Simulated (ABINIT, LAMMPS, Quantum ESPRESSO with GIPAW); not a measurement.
# NMR parameters of a model of amorphous hydroxylated silica, Si13H4O28

Aim: build a small model, relax it by DFT, and compute the NMR parameters of every atom, sorted by its surroundings. The system is an amorphous hydroxylated silica of 45 atoms, Si13H4O28.

**1. Melt and quench**

A glass has no crystal structure to start from, so one is made by melting and cooling.

13 SiO2 and 2 Li2O are placed at random in a cube, melted at 4000 K and cooled at 20 K/ps under a pair potential with partial charges, then annealed from 600 K and put through a short minimisation. The parameters are a working set for making starting structures, not a validated force field for this composition.

File glass.data:

```
glass

45 atoms
3 atom types

0 8.5499 xlo xhi
0 8.5499 ylo yhi
0 8.5499 zlo zhi

Masses

1 28.085 # Si
2 6.940 # Li
3 15.999 # O

Atoms # charge

1 1 2.4000 7.5192 6.4257 1.8664
2 1 2.4000 6.6712 4.7392 5.0942
3 1 2.4000 8.4814 7.5709 0.1938
4 1 2.4000 7.6068 5.9659 4.1252
5 1 2.4000 3.4430 3.9895 3.7954
6 1 2.4000 6.5653 8.0052 5.2638
7 1 2.4000 2.3518 2.3036 0.9962
8 1 2.4000 2.7825 7.8381 6.0126
9 1 2.4000 7.9710 1.8656 2.3620
10 1 2.4000 0.3181 1.7188 0.3110
11 1 2.4000 4.9993 3.9827 2.7352
12 1 2.4000 3.9656 7.4564 3.3107
13 1 2.4000 3.2748 2.4385 7.4366
14 2 0.6000 2.6106 5.2325 1.5259
15 2 0.6000 4.8408 6.0694 1.5393
16 2 0.6000 0.9515 4.6835 4.6634
17 2 0.6000 0.3024 5.2649 0.7364
18 3 -1.2000 0.2446 7.9945 6.3736
19 3 -1.2000 4.8306 8.3816 0.9702
20 3 -1.2000 5.7237 0.6703 3.4878
21 3 -1.2000 3.6179 5.9776 4.7519
22 3 -1.2000 1.5281 7.0917 2.6981
23 3 -1.2000 1.5378 2.8712 4.0867
24 3 -1.2000 3.7975 4.4304 7.6226
[... 18 lines left out ...]
43 3 -1.2000 0.8693 0.5967 3.5948
44 3 -1.2000 2.3536 5.7512 6.9667
45 3 -1.2000 4.9390 2.6660 6.7224
```

File in.glass:

```
units metal
atom_style charge
boundary p p p
read_data glass.data
pair_style hybrid/overlay coul/dsf 0.25 8.0 pedone 5.5
pair_coeff * * coul/dsf
pair_coeff 1 1 pedone 0 1 1 20 # Si-Si
pair_coeff 1 2 pedone 0 1 1 20 # Si-Li
pair_coeff 1 3 pedone 0.340554 2.0067 2.1 1 # Si-O
pair_coeff 2 2 pedone 0 1 1 20 # Li-Li
pair_coeff 2 3 pedone 0.001114 3.429506 2.68136 1 # Li-O
pair_coeff 3 3 pedone 0.042395 1.379316 3.618701 22 # O-O
neigh_modify every 1 delay 0 check yes one 4000
minimize 1e-6 1e-6 300 3000
reset_timestep 0
timestep 0.001
velocity all create 4000 5022 mom yes rot yes
thermo_style custom step temp pe press vol density
thermo 5000
fix 1 all nvt temp 4000 4000 0.1
run 20000
unfix 1
timestep 0.002
thermo 7708
dump 1 all custom 18500 quench.dump id type xs ys zs
dump_modify 1 sort id
fix 2 all nvt temp 4000 300 0.1
run 92500
unfix 2
undump 1
thermo 2500
fix 3 all npt temp 600 300 0.1 iso 1.0 1.0 1.0
run 15000
unfix 3
fix 4 all box/relax iso 0.0
minimize 1e-10 1e-8 2000 20000
write_dump all custom final.dump id type xs ys zs modify sort id
```

Run with:

```sh
> lmp -in in.glass -log none -nocite
```

Log:

```text
LAMMPS
  orthogonal box = (0 0 0) to (8.5499 8.5499 8.5499)
  45 atoms
   Step          Temp          E_pair         E_mol          TotEng         Press
         0   0             -264.88787      0             -264.88787      227415.83
       102   0             -710.9353       0             -710.9353      -90795.722
Minimization stats:
  Stopping criterion = linesearch alpha is zero
  Energy initial, next-to-last, final =
     -264.887873431997  -710.935302191802  -710.935302191802
   Step          Temp          PotEng         Press          Volume        Density
         0   4000          -710.9353      -51916.882      625.00444      2.2339722
      5000   3925.7341     -686.69421      10060.755      625.00444      2.2339722
     10000   5704.5493     -687.83121      51303.616      625.00444      2.2339722
     15000   3709.5171     -687.81055      42888.89       625.00444      2.2339722
     20000   3571.9884     -694.10795      8852.8087      625.00444      2.2339722
   Step          Temp          PotEng         Press          Volume        Density
     20000   3571.9884     -694.10795      8852.8087      625.00444      2.2339722
     23124   2979.0111     -689.76618      26863.472      625.00444      2.2339722
     30832   3381.8584     -690.67428      17621.823      625.00444      2.2339722
     38540   3066.5318     -693.02745      59670.454      625.00444      2.2339722
     46248   2280.3875     -692.3963       22834.056      625.00444      2.2339722
     53956   2874.1418     -703.67305      5324.5372      625.00444      2.2339722
     61664   2289.0328     -701.11095      15381.671      625.00444      2.2339722
     69372   2202.6916     -704.38577      29784.515      625.00444      2.2339722
     77080   1467.7966     -708.13673      20253.514      625.00444      2.2339722
     84788   1413.657      -707.70529      27462.949      625.00444      2.2339722
     92496   1000.831      -711.29282     -9058.3568      625.00444      2.2339722
    100204   679.9809      -712.17792      19763.471      625.00444      2.2339722
    107912   472.33288     -715.70939     -17282.479      625.00444      2.2339722
    112500   205.8903      -716.52139     -981.11678      625.00444      2.2339722
   Step          Temp          PotEng         Press          Volume        Density
    112500   205.8903      -716.52139     -981.11678      625.00444      2.2339722
    115000   514.49088     -715.11673     -13307.99       639.48278      2.1833935
    117500   461.74609     -715.64907      3071.4105      597.60741      2.3363876
    120000   437.6703      -716.09383      1009.8588      620.7345       2.2493394
    122500   440.97285     -716.30815      308.83591      619.26932      2.2546613
    125000   359.64096     -716.23575      8309.8204      621.21143      2.2476125
    127500   340.69839     -716.6309       14889.842      614.66542      2.2715489
WARNING: Energy due to 1 extra global DOFs will be included in minimizer energies
   Step          Temp          PotEng         Press          Volume        Density
    127500   340.69839     -716.6309       14889.842      614.66542      2.2715489
    127511   340.69839     -716.64242      11967.792      615.79142      2.2673953
Minimization stats:
  Stopping criterion = energy tolerance
  Energy initial, next-to-last, final =
     -716.630901189541  -716.642418236964  -716.642418293423
```

After the quench: 4 Li replaced by H on a nearby anion, under-bonded ones first and one H each.

**2. Relaxing the model**

Shieldings move by ppm for hundredths of an ångström, so the atoms must first be relaxed by DFT. Cell and atoms are free. D3 dispersion is added for the weak contacts.

This step: DFT, PBE-D3(BJ), plane-wave PAW (pslibrary 1.0.0 recipes), relaxation (Quantum ESPRESSO with GIPAW 8.0dev (patched build)).

File relax.in:

```
&control
  calculation = 'vc-relax'
  prefix = 'x'
  outdir = './tmp/'
  pseudo_dir = './'
  nstep = 90
  forc_conv_thr = 0.00194477
  etot_conv_thr = 2.0d-04
/
&system
  ibrav = 0
  nat = 45
  ntyp = 3
  ecutwfc = 50
  ecutrho = 330
  nbnd = 112
  nosym = .true.
  vdw_corr = 'grimme-d3'
  dftd3_version = 4
/
&electrons
  conv_thr = 1.0d-06
  mixing_beta = 0.6
  electron_maxstep = 100
/
&ions
/
&cell
  press_conv_thr = 3
/
ATOMIC_SPECIES
  Si 28.085 Si.pbe-n-kjpaw_psl.1.0.0-gipaw.UPF
  H 1.008 H.pbe-kjpaw_psl.1.0.0-gipaw.UPF
  O 15.999 O.pbe-n-kjpaw_psl.1.0.0-gipaw.UPF
CELL_PARAMETERS angstrom
  8.50768127 0.00000000 0.00000000
  0.00000000 8.50768127 0.00000000
  0.00000000 0.00000000 8.50768127
ATOMIC_POSITIONS crystal
  Si 0.17805700 0.06755600 0.05979700
  Si 0.65621300 0.36940200 0.09691300
  Si 0.11313300 0.73567200 0.92451300
  Si 0.31644600 0.54588400 0.13009200
  Si 0.78027100 0.65134400 0.30783700
  Si 0.92713500 0.11687600 0.52021900
  Si 0.45944300 0.77385600 0.37875000
  Si 0.75952300 0.80847300 0.97740000
  Si 0.23240500 0.91539600 0.62208500
  Si 0.16129500 0.29271500 0.35098700
  Si 0.42663300 0.23615900 0.60737800
  Si 0.63557300 0.09383100 0.33748000
  Si 0.87216400 0.16979600 0.88019900
  H 0.39420800 0.32955400 0.83452800
  H 0.41734400 0.02325100 0.94004300
  H 0.57047100 0.64377600 0.87175600
  H 0.01807200 0.75224200 0.36367800
  O 0.92519000 0.72018700 0.91650900
  O 0.38448900 0.67650100 0.24009300
  O 0.74863100 0.77689600 0.16500200
  O 0.07687400 0.99238400 0.54975600
  O 0.13421600 0.87856500 0.07108300
  O 0.18975000 0.81420600 0.77670300
  O 0.76961500 0.31081800 0.95393500
  O 0.32231900 0.80635800 0.50373900
  O 0.33919700 0.06618100 0.66143200
  O 0.60680500 0.74810500 0.90437700
  O 0.21642900 0.59558900 0.98056600
  O 0.62880300 0.68996700 0.41230900
  O 0.04886500 0.15806900 0.95569000
  O 0.78540200 0.99554000 0.93405300
  O 0.47521400 0.44246300 0.07320300
  O 0.20941400 0.41931500 0.22336400
  O 0.94551000 0.66284200 0.36700200
  O 0.64143800 0.20631000 0.20372500
  O 0.98832800 0.27679700 0.42980200
  O 0.34440100 0.09772000 0.98905800
  O 0.29272700 0.29623700 0.48258700
  O 0.51422600 0.95141300 0.32773100
  O 0.80334100 0.03708200 0.41221600
  O 0.46145800 0.34368700 0.74208100
  O 0.74763100 0.48941600 0.20964900
  O 0.88054700 0.15929200 0.69442700
  O 0.16574100 0.13147100 0.23757600
  O 0.56169200 0.18621200 0.49149400
K_POINTS gamma
```

Run with:

```sh
> mpirun -np 8 pw.x -in relax.in > relax.out
```

Log:

```text
gamma-point specific algorithms are used

     bravais-lattice index     =            0
     lattice parameter (alat)  =      16.0772  a.u.
     unit-cell volume          =    4155.5665 (a.u.)^3
     number of atoms/cell      =           45
     number of atomic types    =            3
     number of electrons       =       224.00
     number of Kohn-Sham states=          112
     kinetic-energy cutoff     =      50.0000  Ry
     charge density cutoff     =     330.0000  Ry
     scf convergence threshold =      1.0E-06
     mixing beta               =       0.6000
     number of iterations used =            8  plain     mixing
     energy convergence thresh.=      2.0E-04
     force convergence thresh. =      1.9E-03
     press convergence thresh. =      3.0E+00
     Exchange-correlation= SLA-PW-PBX-PBC
                           (   1   4   3   4   0   0   0)
     nstep                     =           90

     celldm(1)=  16.077188  celldm(2)=   0.000000  celldm(3)=   0.000000
     celldm(4)=   0.000000  celldm(5)=   0.000000  celldm(6)=   0.000000

     crystal axes: (cart. coord. in units of alat)
               a(1) = (   1.000000   0.000000   0.000000 )
               a(2) = (   0.000000   1.000000   0.000000 )
               a(3) = (   0.000000   0.000000   1.000000 )

     reciprocal axes: (cart. coord. in units 2 pi/alat)
               b(1) = (  1.000000  0.000000  0.000000 )
               b(2) = (  0.000000  1.000000  0.000000 )
               b(3) = (  0.000000  0.000000  1.000000 )
[...]
atomic species   valence    mass     pseudopotential
     Si                4.00    28.08500     Si( 1.00)
     H                 1.00     1.00800     H ( 1.00)
     O                 6.00    15.99900     O ( 1.00)

     No symmetry found

   Cartesian axes

     site n.     atom                  positions (alat units)
         1        Si     tau(   1) = (   0.1780570   0.0675560   0.0597970  )
         2        Si     tau(   2) = (   0.6562130   0.3694020   0.0969130  )
         3        Si     tau(   3) = (   0.1131330   0.7356720   0.9245130  )
         4        Si     tau(   4) = (   0.3164460   0.5458840   0.1300920  )
         5        Si     tau(   5) = (   0.7802710   0.6513440   0.3078370  )
         6        Si     tau(   6) = (   0.9271350   0.1168760   0.5202190  )
[...]
11        Si     tau(  11) = (   0.4266330   0.2361590   0.6073780  )
        12        Si     tau(  12) = (   0.6355730   0.0938310   0.3374800  )
        13        Si     tau(  13) = (   0.8721640   0.1697960   0.8801990  )
        14        H      tau(  14) = (   0.3942080   0.3295540   0.8345280  )
        15        H      tau(  15) = (   0.4173440   0.0232510   0.9400430  )
        16        H      tau(  16) = (   0.5704710   0.6437760   0.8717560  )
        17        H      tau(  17) = (   0.0180720   0.7522420   0.3636780  )
        18        O      tau(  18) = (   0.9251900   0.7201870   0.9165090  )
        19        O      tau(  19) = (   0.3844890   0.6765010   0.2400930  )
        20        O      tau(  20) = (   0.7486310   0.7768960   0.1650020  )
        21        O      tau(  21) = (   0.0768740   0.9923840   0.5497560  )
        22        O      tau(  22) = (   0.1342160   0.8785650   0.0710830  )
        23        O      tau(  23) = (   0.1897500   0.8142060   0.7767030  )
[...]
43        O      tau(  43) = (   0.8805470   0.1592920   0.6944270  )
        44        O      tau(  44) = (   0.1657410   0.1314710   0.2375760  )
        45        O      tau(  45) = (   0.5616920   0.1862120   0.4914940  )

     DFT-D3 Dispersion Correction (3-body terms):
       Reference C6 values for interpolation:

         atom   Coordination number   C6
         H          0.912             6.05
         H          0.000            15.18
         O          0.000            31.01
         O          0.993            25.63
         O          1.989            20.74
         Si         0.000           635.71
         Si         0.951           540.53
         Si         1.944           466.25
         Si         2.941           443.01
         Si         3.868           299.55

       Values used:

         atom   Coordination number  R0_AB[au]  C6      C8
         Si         4.517            3.583    299.58  21427.91
         Si         4.534            3.583    299.58  21427.62
         Si         4.743            3.583    299.55  21426.01
         Si         4.681            3.583    299.56  21426.27
         Si         4.597            3.583    299.56  21426.86
         Si         4.932            3.583    299.55  21425.68
[...]
O          2.029            2.345     20.80    419.81
         O          2.037            2.345     20.80    419.73
         O          2.043            2.345     20.80    419.68

         Molecular C6 ( Ry / a.u.^6 ) =    126123.61

     number of k points=     1
                       cart. coord. in units 2pi/alat
[...]
Dense  grid:   210123 G-vectors     FFT dimensions: (  96,  96,  96)

     Smooth grid:    99231 G-vectors     FFT dimensions: (  75,  75,  75)

     Check: negative core charge=   -0.000003

     Initial potential from superposition of free atoms

     starting charge     223.9927, renormalised to     224.0000
     Starting wfcs are  168 randomized atomic wfcs

     Self-consistent Calculation
[...]
[... 530 further iterations ...]
[...]
End of self-consistent calculation
     [one-electron energies left out]
[...]
total all-electron energy =    -11764.494335 Ry
[...]
The total energy is the sum of the following terms:
[...]
DFT-D3 Dispersion         =      -0.36159886 Ry
     one-center paw contrib.   =    -730.42836978 Ry

     convergence has been achieved in  26 iterations

     Forces acting on atoms (cartesian axes, Ry/au):
[...]
Total force =     0.007053     Total SCF correction =     0.000118

     Computing stress (Cartesian axis) and pressure

          total   stress  (Ry/bohr**3)                   (kbar)     P=        0.33
   0.00000015   0.00000041  -0.00000004            0.02        0.06       -0.01
   0.00000041   0.00000476   0.00000040            0.06        0.70        0.06
  -0.00000004   0.00000040   0.00000192           -0.01        0.06        0.28

     Rough estimate of the error that the scf leaves in this stress (largest component):     0.04 kbar

     XML data file, charge density, pseudopotentials, collected wavefunctions

   JOB DONE.
```

Run time: 20 min. Hardware: 8 MPI ranks of Arm Neoverse V2, shared host; peak memory 1.6 GiB.

Relaxation path (22 of 52):

| step | energy less that of the first step (eV) | largest force (eV/Å) | volume (Å³) |
| --- | --- | --- | --- |
| 1 | 0.0000 | 8.6557 | 615.79 |
| 3 | -3.1570 | 2.6680 | 634.00 |
| 6 | -4.3521 | 0.8314 | 618.86 |
| 8 | -4.4690 | 0.3675 | 616.02 |
| 11 | -4.5783 | 0.2811 | 614.61 |
| 13 | -4.6214 | 0.2973 | 614.00 |
| 16 | -4.6949 | 0.2823 | 612.02 |
| 18 | -4.7299 | 0.2160 | 610.21 |
| 20 | -4.7602 | 0.1642 | 608.87 |
| 23 | -4.7890 | 0.1879 | 608.26 |
| 25 | -4.8088 | 0.2424 | 608.16 |
| 28 | -4.8351 | 0.1437 | 607.39 |
| 30 | -4.8491 | 0.1497 | 607.08 |
| 33 | -4.8656 | 0.1401 | 607.12 |
| 35 | -4.8745 | 0.1688 | 607.25 |
| 37 | -4.8825 | 0.1025 | 606.98 |
| 40 | -4.8946 | 0.1039 | 606.58 |
| 42 | -4.8998 | 0.0828 | 606.85 |
| 45 | -4.9090 | 0.0967 | 607.89 |
| 47 | -4.9127 | 0.0769 | 608.10 |
| 50 | -4.9176 | 0.0768 | 608.15 |
| 52 | -4.9140 | 0.0679 | 608.13 |

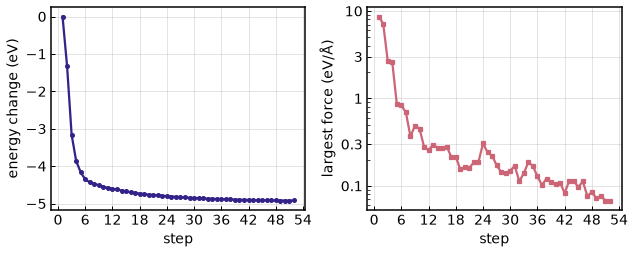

Energy and largest force along the relaxation.

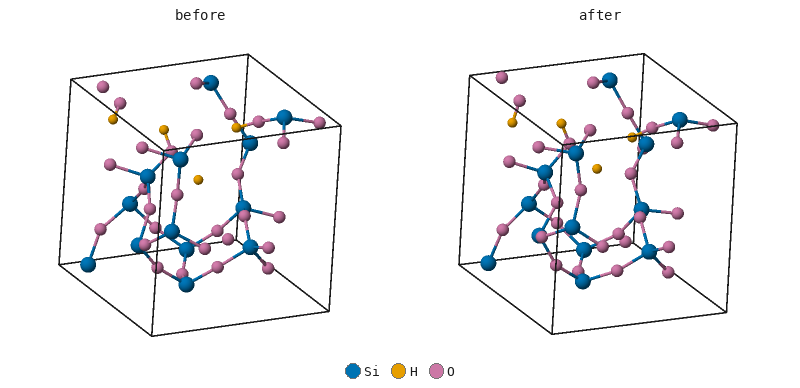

The structure before and after the relaxation, drawn at the same scale. Bonds to atoms that aren't drawn are left out.

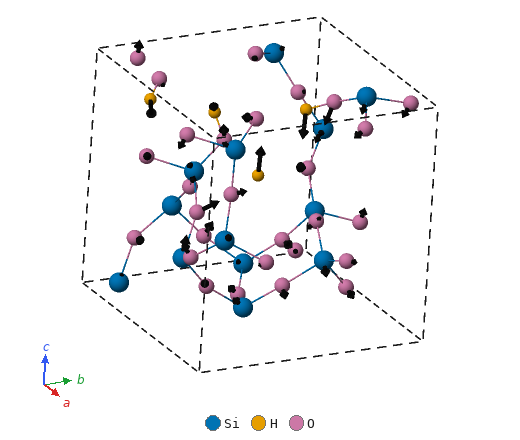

Displacements in the relaxation, exaggerated, measured against the changing cell; the longest in the cell stands for 0.78 Å. Bonds to atoms that aren't drawn are left out. Some periodic images of atoms are drawn too.

| cell as run | before | after | change |
| --- | --- | --- | --- |
| a (Å) | 8.508 | 8.382 | -1.5 % |
| b (Å) | 8.508 | 8.338 | -2.0 % |
| c (Å) | 8.508 | 8.704 | +2.3 % |
| α (°) | 90.00 | 91.24 | +1.4 % |
| β (°) | 90.00 | 89.58 | -0.5 % |
| γ (°) | 90.00 | 88.96 | -1.2 % |
| volume (Å³/atom) | 13.68 | 13.51 | -1.2 % |

The atoms that moved most (Å, as changes of fractional coordinates times the final cell):

| atom | dx | dy | dz | length |
| --- | --- | --- | --- | --- |
| H15 | -0.453 | 0.299 | -0.555 | 0.776 |
| H17 | -0.389 | 0.244 | 0.367 | 0.588 |
| H16 | 0.351 | -0.223 | -0.386 | 0.568 |
| O45 | 0.144 | 0.303 | 0.199 | 0.390 |
| O27 | 0.072 | -0.180 | -0.334 | 0.386 |
| Si12 | -0.012 | 0.047 | 0.327 | 0.331 |
| O25 | 0.125 | -0.267 | 0.109 | 0.314 |
| O33 | -0.150 | 0.214 | 0.139 | 0.296 |

The last row is the closing SCF, with the plane waves laid anew for the final cell, so its energy isn't on the footing of the rows before.

(Part 1 of 2 ends here.)

[Banner, clock, file and message-heading lines were taken out of the pw.x and gipaw.x logs.]

[Logs are printed without paths, hosts, clocks, repeated set-up lines and the standing remarks that a program may print on its own settings, such as how far it seeks lower states.]

[Hosts, paths, dates, database ids (printed as entryN), source tags and the programs' standing remarks are cut or masked in the printed files.]

[Where a shifted k mesh is named, it is that of the shielding runs; field gradients and relaxations by the unnamed code can have run on the unshifted mesh.]
